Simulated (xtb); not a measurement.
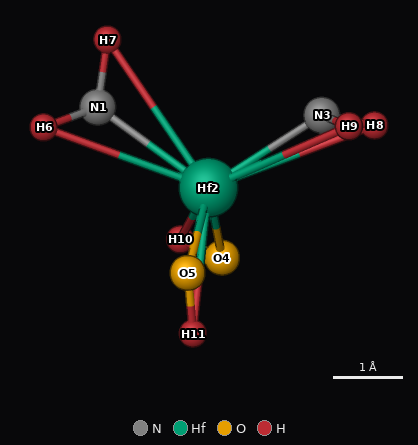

Figure 1. The structure as given in the input (ball-and-stick view, seen at an oblique angle; atoms are numbered from 1 in the order of the input). Sticks mark near contacts.

## Energy and gradient calculation, with input and output: HfN2H6O2 (charge +1)

HfN2H6O2, charge +1, multiplicity 2, computed with GFN2-xTB (xtb 6.7.1).

The geometry is that of the parent species in another charge or spin state. The geometry comes from this level: GFN2-xTB.

### Input (struc.xyz)
```
11
start
N     -1.37824000     1.33031000     0.02770000
Hf     0.07911000    -0.05912000    -0.14581000
N      0.60801000    -0.83838000     1.63295000
O      1.54565000     0.76396000    -1.00543000
O     -0.46504000    -1.43306000    -1.30537000
H     -2.16728000     1.15372000    -0.60245000
H     -1.78842000     1.41955000     0.96165000
H      1.60064000    -0.73528000     1.86400000
H      0.40191000    -1.83547000     1.74359000
H      1.41554000     1.71033000    -1.12334000
H      0.14812000    -1.47657000    -2.04748000
```

### File input.inp
```
$chrg 1
$spin 1
$end
```

Launched with:
```bash
xtb struc.xyz --grad -I input.inp --gfn2 --json | tee out.txt
```

### What the program printed
```
* xtb version 6.7.1
   ID    Z sym.   atoms
    1    7 N      1, 3
    2   72 Hf     2
    3    8 O      4, 5
    4    1 H      6-11

           -------------------------------------------------
          |                Calculation Setup                |
           -------------------------------------------------

          program call               : xtb struc.xyz --grad -I input.inp --gfn2 --json
          coordinate file            : struc.xyz
          omp threads                :                     1

           -------------------------------------------------
          |                 G F N 2 - x T B                 |
           -------------------------------------------------

      * Hamiltonian:
        H0-scaling (s, p, d)           1.850000    2.230000    2.230000
        zeta-weighting                 0.500000
      * Dispersion:
        s8                             2.700000
        a1                             0.520000
        a2                             5.000000
        s9                             5.000000
      * Repulsion:
        kExp                           1.500000    1.000000
        rExp                           1.000000
      * Coulomb:
        alpha                          2.000000
        third order                    shell-resolved
        anisotropic                    true
        a3                             3.000000
        a5                             4.000000
        cn-shift                       1.200000
        cn-exp                         4.000000
        max-rad                        5.000000

          ...................................................
          :                      SETUP                      :
          :.................................................:
          :  # basis functions                  32          :
          :  # atomic orbitals                  31          :
          :  # shells                           17          :
          :  # electrons                        31          :
          :  max. iterations                   250          :
          :  Hamiltonian                  GFN2-xTB          :
          :  restarted?                      false          :
          :  GBSA solvation                  false          :
          :  PC potential                    false          :
          :  electronic temp.          300.0000000     K    :
          :  accuracy                    1.0000000          :
          :  -> integral cutoff          0.2500000E+02      :
          :  -> integral neglect         0.1000000E-07      :
          :  -> SCF convergence          0.1000000E-05 Eh   :
          :  -> wf. convergence          0.1000000E-03 e    :
          :  Broyden damping             0.4000000          :
          :  net charge                          1          :
          :  unpaired electrons                  1          :
          ...................................................

 iter      E             dE          RMSdq      gap      omega  full diag
   1     -0.9141625 -0.914163E+00  0.308E+01    1.13       0.0  T
   2    -13.7972319 -0.128831E+02  0.202E+01   10.03       1.0  T
   3    -15.6630000 -0.186577E+01  0.137E+01   10.69       1.0  T
   4    -16.6876655 -0.102467E+01  0.109E+01    8.11       1.0  T
   5    -17.4270230 -0.739358E+00  0.889E+00    5.93       1.0  T
   6    -17.4240601  0.296296E-02  0.891E+00    5.90       1.0  T
   7    -17.5030339 -0.789739E-01  0.870E+00    5.62       1.0  T
   8    -17.8868396 -0.383806E+00  0.701E+00    4.14       1.0  T
   9    -17.8619325  0.249072E-01  0.700E+00    4.40       1.0  T
  10    -18.0410954 -0.179163E+00  0.541E+00    4.19       1.0  T
  11    -17.6344318  0.406664E+00  0.607E+00    5.52       1.0  T
  12    -18.0250979 -0.390666E+00  0.411E+00    3.87       1.0  T
  13    -17.9202588  0.104839E+00  0.447E+00    2.90       1.0  T
  14    -17.9110615  0.919724E-02  0.455E+00    2.85       1.0  T
  15    -18.0741111 -0.163050E+00  0.266E+00    2.96       1.0  T
  16    -18.0485682  0.255428E-01  0.321E+00    3.05       1.0  T
  17    -18.0179337  0.306345E-01  0.309E+00    3.00       1.0  T
  18    -17.8206975  0.197236E+00  0.505E+00    2.13       1.0  T
  19    -17.9000629 -0.793654E-01  0.405E+00    2.62       1.0  T
  20    -18.0961266 -0.196064E+00  0.277E+00    2.92       1.0  T
  21    -18.1691019 -0.729752E-01  0.208E+00    3.61       1.0  T
  22    -18.1614288  0.767303E-02  0.210E+00    3.71       1.0  T
  23    -18.1611722  0.256663E-03  0.202E+00    3.96       1.0  T
  24    -18.1623425 -0.117037E-02  0.199E+00    3.96       1.0  T
  25    -18.0303866  0.131956E+00  0.351E+00    4.34       1.0  T
  26    -18.0349997 -0.461303E-02  0.347E+00    4.34       1.0  T
  27    -18.1958473 -0.160848E+00  0.875E-01    4.45       1.0  T
  28    -18.1922168  0.363049E-02  0.978E-01    4.42       1.0  T
  29    -18.1990179 -0.680111E-02  0.737E-01    4.40       1.0  T
  30    -18.1975555  0.146240E-02  0.765E-01    4.48       1.0  T
  31    -18.0596592  0.137896E+00  0.319E+00    4.44       1.0  T
  32    -18.0669569 -0.729769E-02  0.312E+00    4.42       1.0  T
  33    -18.1003465 -0.333896E-01  0.273E+00    4.43       1.0  T
  34    -18.0773844  0.229621E-01  0.301E+00    4.40       1.0  T
  35    -18.0664725  0.109119E-01  0.314E+00    4.38       1.0  T
  36    -18.1743405 -0.107868E+00  0.158E+00    4.41       1.0  T
  37    -18.1991531 -0.248126E-01  0.729E-01    4.46       1.0  T
  38    -18.1925854  0.656773E-02  0.989E-01    4.47       1.0  T
  39    -18.1994325 -0.684710E-02  0.686E-01    4.47       1.0  T
  40    -18.2039740 -0.454152E-02  0.332E-01    4.44       1.0  T
  41    -18.2036209  0.353084E-03  0.343E-01    4.42       1.0  T
  42    -18.2020317  0.158927E-02  0.478E-01    4.38       1.0  T
  43    -18.2014827  0.548985E-03  0.539E-01    4.38       1.0  T
  44    -18.2021621 -0.679394E-03  0.488E-01    4.42       1.0  T
  45    -18.2032375 -0.107544E-02  0.381E-01    4.45       1.0  T
  46    -18.2036315 -0.393978E-03  0.309E-01    4.47       1.0  T
  47    -18.2039930 -0.361536E-03  0.254E-01    4.48       1.0  T
  48    -18.2045078 -0.514828E-03  0.151E-01    4.51       1.0  T
  49    -18.2046023 -0.944911E-04  0.124E-01    4.52       1.0  T
  50    -18.2046414 -0.390606E-04  0.111E-01    4.52       1.0  T
  51    -18.2046975 -0.561388E-04  0.905E-02    4.53       1.0  T
  52    -18.2047050 -0.745219E-05  0.876E-02    4.53       1.0  T
  53    -18.2047543 -0.493576E-04  0.642E-02    4.53       1.0  T
  54    -18.2047763 -0.219344E-04  0.511E-02    4.53       1.0  T
  55    -18.2047964 -0.200793E-04  0.349E-02    4.53       1.0  T
  56    -18.2048056 -0.928931E-05  0.231E-02    4.53       1.3  T
  57    -18.2048102 -0.458304E-05  0.133E-02    4.54       2.3  T
  58    -18.2048119 -0.171557E-05  0.617E-03    4.54       4.9  T
  59    -18.2048120 -0.657365E-07  0.564E-03    4.54       5.3  T
  60    -18.2048122 -0.233838E-06  0.389E-03    4.54       7.8  T
  61    -18.2048123 -0.769254E-07  0.311E-03    4.54       9.7  T
  62    -18.2048124 -0.912310E-07  0.164E-03    4.54      18.4  T
  63    -18.2048124 -0.248825E-07  0.698E-04    4.54      43.2  T
  64    -18.2048124 -0.473779E-08  0.289E-04    4.54     104.2  T

   *** convergence criteria satisfied after 64 iterations ***

         #    Occupation            Energy/Eh            Energy/eV
      -------------------------------------------------------------
         1        2.0000           -0.9307070             -25.3258
       ...           ...                  ...                  ...
        10        2.0000           -0.6514470             -17.7268
        11        2.0000           -0.6335328             -17.2393
        12        2.0000           -0.6291717             -17.1206
        13        1.9996           -0.6212317             -16.9046
        14        1.9972           -0.6192839             -16.8516
        15        1.6938           -0.6144939             -16.7212
        16        1.3094           -0.6129536             -16.6793 (HOMO)
        17                         -0.4462479             -12.1430 (LUMO)
        18                         -0.4442442             -12.0885
        19                         -0.4170049             -11.3473
        20                         -0.4097701             -11.1504
        21                         -0.4000902             -10.8870
       ...                                ...                  ...
        31                          0.4168634              11.3434
      -------------------------------------------------------------
                  HL-Gap            0.1667057 Eh            4.5363 eV
             Fermi-level           -0.5716587 Eh          -15.5556 eV

 SCC (total)                   0 d,  0 h,  0 min,  0.011 sec
 SCC setup                      ...        0 min,  0.000 sec (  0.508%)
 Dispersion                     ...        0 min,  0.000 sec (  0.242%)
 classical contributions        ...        0 min,  0.000 sec (  0.094%)
 integral evaluation            ...        0 min,  0.001 sec (  6.128%)
 iterations                     ...        0 min,  0.009 sec ( 81.487%)
 molecular gradient             ...        0 min,  0.001 sec ( 10.880%)
 printout                       ...        0 min,  0.000 sec (  0.605%)

         :::::::::::::::::::::::::::::::::::::::::::::::::::::
         ::                     SUMMARY                     ::
         :::::::::::::::::::::::::::::::::::::::::::::::::::::
         :: total energy             -18.076109565734 Eh    ::
         :: gradient norm              0.032689714330 Eh/a0 ::
         :: HOMO-LUMO gap              4.536292678753 eV    ::
         ::.................................................::
         :: SCC energy               -18.204794665002 Eh    ::
         :: -> isotropic ES            0.123431680710 Eh    ::
         :: -> anisotropic ES         -0.009913757836 Eh    ::
         :: -> anisotropic XC          0.006908748961 Eh    ::
         :: -> dispersion             -0.004190225433 Eh    ::
         :: repulsion energy           0.128685099268 Eh    ::
         :: add. restraining           0.000000000000 Eh    ::
         :: total charge               1.000000000000 e     ::
         :::::::::::::::::::::::::::::::::::::::::::::::::::::

           -------------------------------------------------
          |                Property Printout                |
           -------------------------------------------------

    * Orbital Energies and Occupations

         #    Occupation            Energy/Eh            Energy/eV
      -------------------------------------------------------------
         1        2.0000           -0.9307070             -25.3258
       ...           ...                  ...                  ...
         4        2.0000           -0.8286193             -22.5479
         5        2.0000           -0.7444033             -20.2562
         6        2.0000           -0.7227477             -19.6670
         7        2.0000           -0.7110103             -19.3476
         8        2.0000           -0.7067532             -19.2317
         9        2.0000           -0.6958164             -18.9341
        10        2.0000           -0.6514470             -17.7268
        11        2.0000           -0.6335328             -17.2393
        12        2.0000           -0.6291717             -17.1206
        13        1.9996           -0.6212317             -16.9046
        14        1.9972           -0.6192839             -16.8516
        15        1.6938           -0.6144939             -16.7212
        16        1.3094           -0.6129536             -16.6793 (HOMO)
        17                         -0.4462479             -12.1430 (LUMO)
        18                         -0.4442442             -12.0885
        19                         -0.4170049             -11.3473
        20                         -0.4097701             -11.1504
        21                         -0.4000902             -10.8870
        22                         -0.2382717              -6.4837
        23                         -0.1986579              -5.4058
        24                         -0.1484091              -4.0384
        25                         -0.1206292              -3.2825
        26                         -0.0110066              -0.2995
        27                         -0.0028508              -0.0776
       ...                                ...                  ...
        31                          0.4168634              11.3434
      -------------------------------------------------------------
                  HL-Gap            0.1667057 Eh            4.5363 eV
             Fermi-level           -0.5716587 Eh          -15.5556 eV

     #   Z          covCN         q      C6AA      α(0)
     1   7 N        2.464    -0.382    29.950     8.127
     2  72 Hf       3.472     1.075   133.580    24.877
     3   7 N        2.464    -0.378    29.837     8.112
     4   8 O        1.503    -0.545    24.023     6.610
     5   8 O        1.503    -0.534    23.762     6.574
     6   1 H        0.906     0.258     0.850     1.442
     7   1 H        0.893     0.253     0.870     1.459
     8   1 H        0.899     0.260     0.842     1.436
     9   1 H        0.898     0.259     0.847     1.440
    10   1 H        0.986     0.363     0.547     1.156
    11   1 H        1.050     0.371     0.529     1.136

 Mol. C6AA /au·bohr⁶  :       1354.310644
 Mol. C8AA /au·bohr⁸  :      74215.653872
 Mol. α(0) /au        :         62.368405

Wiberg/Mayer (AO) data.
largest (>0.10) Wiberg bond orders for each atom

 ---------------------------------------------------------------------------
     #   Z sym  total        # sym  WBO       # sym  WBO       # sym  WBO
 ---------------------------------------------------------------------------
     1   7 N    2.837 --     7 H    0.878     6 H    0.873     2 Hf   0.779
                             3 N    0.130
     2  72 Hf   3.844 --     4 O    0.992     5 O    0.986     3 N    0.784
                             1 N    0.779
     3   7 N    2.863 --     9 H    0.874     8 H    0.873     2 Hf   0.784
                             1 N    0.130     5 O    0.117
     4   8 O    2.069 --     2 Hf   0.992    10 H    0.816
     5   8 O    2.089 --     2 Hf   0.986    11 H    0.810     3 N    0.117
     6   1 H    0.934 --     1 N    0.873
     7   1 H    0.936 --     1 N    0.878
     8   1 H    0.932 --     3 N    0.873
     9   1 H    0.933 --     3 N    0.874
    10   1 H    0.868 --     4 O    0.816
    11   1 H    0.862 --     5 O    0.810
 ---------------------------------------------------------------------------

Topologies differ in total number of bonds
Writing topology from bond orders to xtbtopo.mol

molecular dipole:
                 x           y           z       tot (Debye)
 q only:       -0.254       0.295       0.596
   full:       -0.258       0.135       0.584       1.658
molecular quadrupole (traceless):
                xx          xy          yy          xz          yz          zz
 q only:       -1.072      -5.871      -0.006       1.708      -3.536       1.078
  q+dip:       -0.069      -7.084      -0.419       2.095      -4.194       0.488
   full:       -0.080      -6.646      -0.334       1.847      -3.963       0.414

           -------------------------------------------------
          | TOTAL ENERGY              -18.076109565734 Eh   |
          | GRADIENT NORM               0.032689714330 Eh/α |
          | HOMO-LUMO GAP               4.536292678753 eV   |
           -------------------------------------------------

------------------------------------------------------------------------
------------------------------------------------------------------------
 total:
 *  cpu-time:     0 d,  0 h,  0 min,  0.017 sec
 * ratio c/w:     0.999 speedup
 SCF:
 *  cpu-time:     0 d,  0 h,  0 min,  0.011 sec
 * ratio c/w:     0.999 speedup
```

### Standard error
```
normal termination of xtb
```

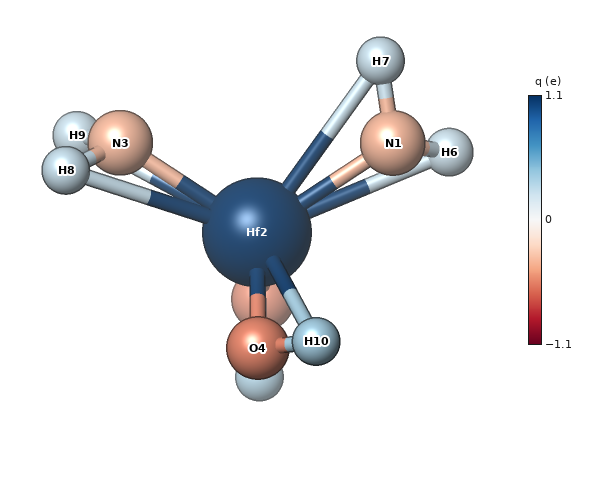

Figure 2. Mulliken charges, as the colour of each atom (ball-and-stick view, seen at a tilt; atoms are numbered from 1 in the order of the input). By element: N −0.38, Hf +1.08, O −0.55 to −0.53 and H +0.25 to +0.37 e.

### Results in brief

```tsv
quantity	value
outcome	converged
electrons treated	31
total energy	−18.076110 hartree
dispersion energy	−0.004190 hartree
basis functions	32
largest force	1.009 eV/Å
hardware	1 thread of Intel Xeon (Granite Rapids), 128 GiB of memory available, shared host
peak memory	0.068 GiB
```
